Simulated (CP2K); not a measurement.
# NO+ (nitrosonium): GFN2-xTB

Aim: the energy change on altering one bond length of NO+ (nitrosonium) at GFN2-xTB, from 2 runs. 

The calculation is run with CP2K 2026.2.

12 further runs of the same task are left out: 10 that didn't finish, 2 set aside as unsound or not needed.

## 1. The system as given

The species is NO+ (2 atoms), meant as a singlet with charge +1. SMILES: `N#[O+]`. Geometry: the measured bond length.

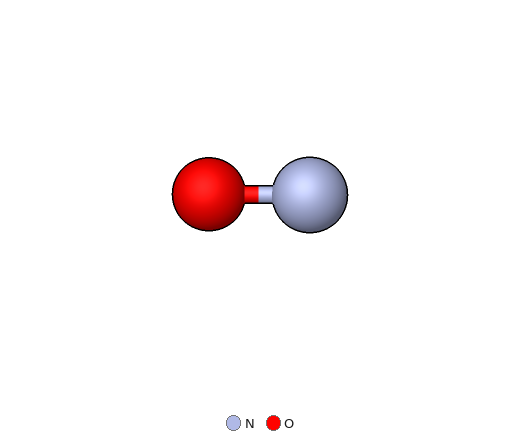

Viewed from a chosen angle; nitrogen light blue, oxygen red.

## 2. The energy at GFN2-xTB

The input, molecule.xyz:

```xyz
2

N      0.000000     0.000000     0.000000
O      0.000000     0.000000     1.063220
```

The input, gas.inp:

```
&GLOBAL
    PROJECT_NAME gas
    RUN_TYPE ENERGY
    PRINT_LEVEL MEDIUM
&END GLOBAL
&FORCE_EVAL
    METHOD QS
    &DFT
        CHARGE 1
        ! Quickstep
        &QS
            METHOD XTB
            EPS_DEFAULT 1.0E-10
            &XTB
                GFN_TYPE TBLITE
                &TBLITE
                    METHOD GFN2
                &END TBLITE
                CHECK_ATOMIC_CHARGES F
            &END XTB
        &END QS
        &POISSON
            PERIODIC NONE
            POISSON_SOLVER ANALYTIC
        &END POISSON
        ! self-consistent field
        &SCF
            SCF_GUESS ATOMIC
            EPS_SCF 1.0E-07
            MAX_SCF 150
            ADDED_MOS 8
            &DIAGONALIZATION
                ALGORITHM STANDARD
            &END DIAGONALIZATION
            &MIXING
                METHOD DIRECT_P_MIXING
                ALPHA 0.4
            &END MIXING
            &SMEAR ON
                METHOD FERMI_DIRAC
                ELECTRONIC_TEMPERATURE [K] 300
            &END SMEAR
        &END SCF
        ! extra output
        &PRINT
            &MOMENTS
                PERIODIC F
                REFERENCE COM
                MAX_MOMENT 1
            &END MOMENTS
            &MO ON
                ENERGIES T
                OCCUPATION_NUMBERS T
                NDIGITS 6
                &EACH
                    QS_SCF 0
                &END EACH
                ADD_LAST NUMERIC
            &END MO
            &HIRSHFELD OFF
            &END HIRSHFELD
        &END PRINT
    &END DFT
    ! structure
    &SUBSYS
        ! vacuum box
        &CELL
            ABC 12 12 13.1
            PERIODIC NONE
        &END CELL
        &TOPOLOGY
            COORD_FILE_NAME molecule.xyz
            COORD_FILE_FORMAT XYZ
            &CENTER_COORDINATES
            &END CENTER_COORDINATES
        &END TOPOLOGY
    &END SUBSYS
&END FORCE_EVAL
```

Started as:

```console
$ OMP_NUM_THREADS=1 cp2k.psmp -i gas.inp -o gas.out
```

Log, shortened:

```text
CP2K| version string:                                       CP2K version 2026.2
[...]
 GLOBAL| Method name                                                        CP2K
[...]
 GLOBAL| Run type                                                         ENERGY
[...]
                             - Atoms:                                          2
[...]
                             - Spherical basis functions:                      8
[...]
 Number of electrons:                                                         10
[...]
  *** SCF run converged in     9 steps ***
[...]
  Fermi energy:                                                -0.75224928279325
[...]
 TB_DIPOLE| Moment [Debye]         -0.00000000      -0.00000000      -0.67863240
 TB_DIPOLE| Derivative [a.u.]       0.00000000       0.00000000       0.00000000
[...]
 ENERGY| Total FORCE_EVAL ( QS ) energy [hartree]             -6.292629433251109
[...]
```

Run time: 0.26 s. Hardware: 1 thread of Arm Neoverse V1, shared host.

## 3. The distorted shape, same level

The input, molecule.xyz:

```xyz
2

N      0.000000     0.000000    -0.159480
O      0.000000     0.000000     1.063220
```

The input, mol.inp:

```
&GLOBAL
 PROJECT mol
 RUN_TYPE ENERGY
 PRINT_LEVEL MEDIUM
&END GLOBAL

&FORCE_EVAL
 METHOD Quickstep
 &DFT
  CHARGE 1
  &QS
   METHOD XTB
   EPS_DEFAULT 1.0E-10
   &XTB
    GFN_TYPE TBLITE
    &TBLITE
     METHOD GFN2
    &END TBLITE
    CHECK_ATOMIC_CHARGES F
   &END XTB
  &END QS
  &POISSON
   PERIODIC NONE
   POISSON_SOLVER ANALYTIC
  &END POISSON
  &SCF
   SCF_GUESS ATOMIC
   EPS_SCF 1.0E-07
   MAX_SCF 150
   ADDED_MOS 8
   &DIAGONALIZATION
    ALGORITHM STANDARD
   &END DIAGONALIZATION
   &MIXING
    METHOD DIRECT_P_MIXING
    ALPHA 0.4
   &END MIXING
   &SMEAR ON
    METHOD FERMI_DIRAC
    ELECTRONIC_TEMPERATURE [K] 300
   &END SMEAR
  &END SCF
  &PRINT
   &MOMENTS
    PERIODIC F
    REFERENCE COM
    MAX_MOMENT 1
   &END MOMENTS
   &MO ON
    ENERGIES T
    OCCUPATION_NUMBERS T
    NDIGITS 6
    &EACH
     QS_SCF 0
    &END EACH
    ADD_LAST NUMERIC
   &END MO
   &HIRSHFELD OFF
   &END HIRSHFELD
  &END PRINT
 &END DFT
 &SUBSYS
  &CELL
   ABC 12 12 13.2
   PERIODIC NONE
  &END CELL
  &TOPOLOGY
   COORD_FILE_NAME molecule.xyz
   COORD_FILE_FORMAT XYZ
   &CENTER_COORDINATES
   &END CENTER_COORDINATES
  &END TOPOLOGY
 &END SUBSYS
&END FORCE_EVAL
```

Started as:

```console
$ OMP_NUM_THREADS=1 cp2k.psmp -i mol.inp > mol.out 2>&1
```

Log, shortened:

```text
CP2K| version string:                                       CP2K version 2026.2
[...]
 GLOBAL| Method name                                                        CP2K
[...]
 GLOBAL| Run type                                                         ENERGY
[...]
                             - Atoms:                                          2
[...]
                             - Spherical basis functions:                      8
[...]
 Number of electrons:                                                         10
[...]
  *** SCF run converged in    13 steps ***
[...]
  Fermi energy:                                                -0.81431025397044
[...]
 TB_DIPOLE| Moment [Debye]         -0.00000000      -0.00000000      -1.08932501
 TB_DIPOLE| Derivative [a.u.]       0.00000000       0.00000000       0.00000000
[...]
 ENERGY| Total FORCE_EVAL ( QS ) energy [hartree]             -6.236497023087319
[...]
```

Run time: 0.26 s. Hardware: 1 thread of Arm Neoverse V1, shared host.

## 4. Summary of results

Level: GFN2-xTB.

| quantity | value |
| --- | --- |
| first shape: total energy | -6.29263 Eh |
| first shape: HOMO energy | -24.28 eV |
| first shape: LUMO energy | -19.54 eV |
| first shape: HOMO–LUMO gap | 4.74 eV |
| first shape: dispersion energy | -0.39 kJ/mol |
| distorted shape: total energy | -6.23650 Eh |
| distorted shape: HOMO energy | -24.87 eV |
| distorted shape: LUMO energy | -21.23 eV |
| distorted shape: HOMO–LUMO gap | 3.64 eV |
| distorted shape: dispersion energy | -0.39 kJ/mol |
| energy change with the N1–O2 bond stretched from 1.063 to 1.223 Å | 1.527 eV |

With the N1–O2 bond stretched from 1.063 to 1.223 Å the energy rises by 1.53 eV (35 kcal/mol). The first shape isn't relaxed at this level, so the change isn't measured from a minimum.
